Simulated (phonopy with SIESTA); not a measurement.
# How the atoms of TaO₂ vibrate

A single layer of TaO₂ with a hexagonal cell, 2.2 Å from its lowest to its highest nuclei, with a = 2.984 Å in the plane. The arrows show how the atoms move in three of the vibrations at the zone centre; half a period later all arrows turn round. Modes computed with LDA in SIESTA and phonopy from the forces in 1 × 1 × 1 supercells with displaced atoms.

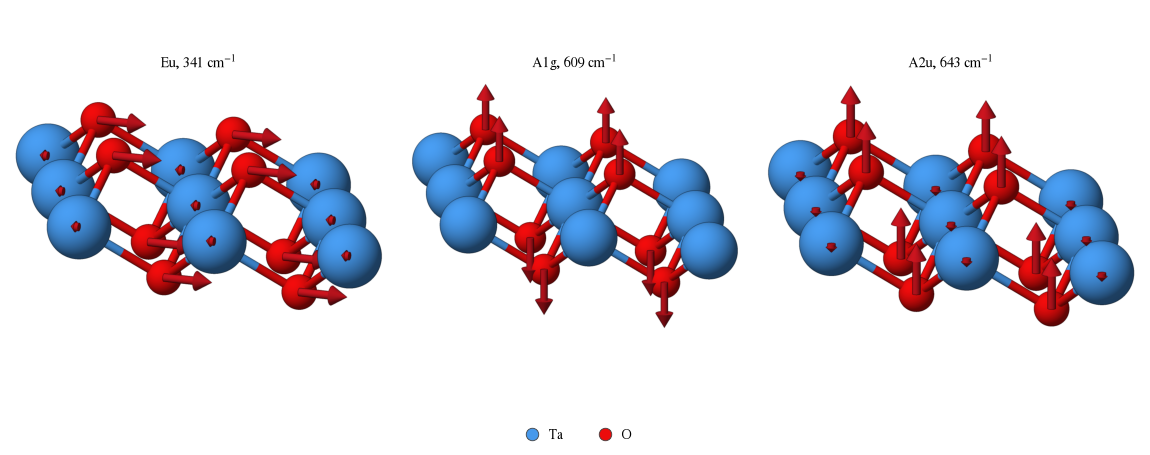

- The Eu mode at 341 cm⁻¹ is twofold, so the motion can also point elsewhere; in it O has 85 % of the kinetic energy.
- The A1g mode at 609 cm⁻¹: the Ta atom stays at rest and the O atoms move.
- The A2u mode at 643 cm⁻¹: O has 85 % of the kinetic energy.

Measured cost: 45 s on 2 threads of Arm Neoverse V2, shared host (SIESTA, forces on displaced supercells, LDA, TaO2, 3 atoms, k-mesh 18×18×1, basis DZP, supercell 1×1×1).
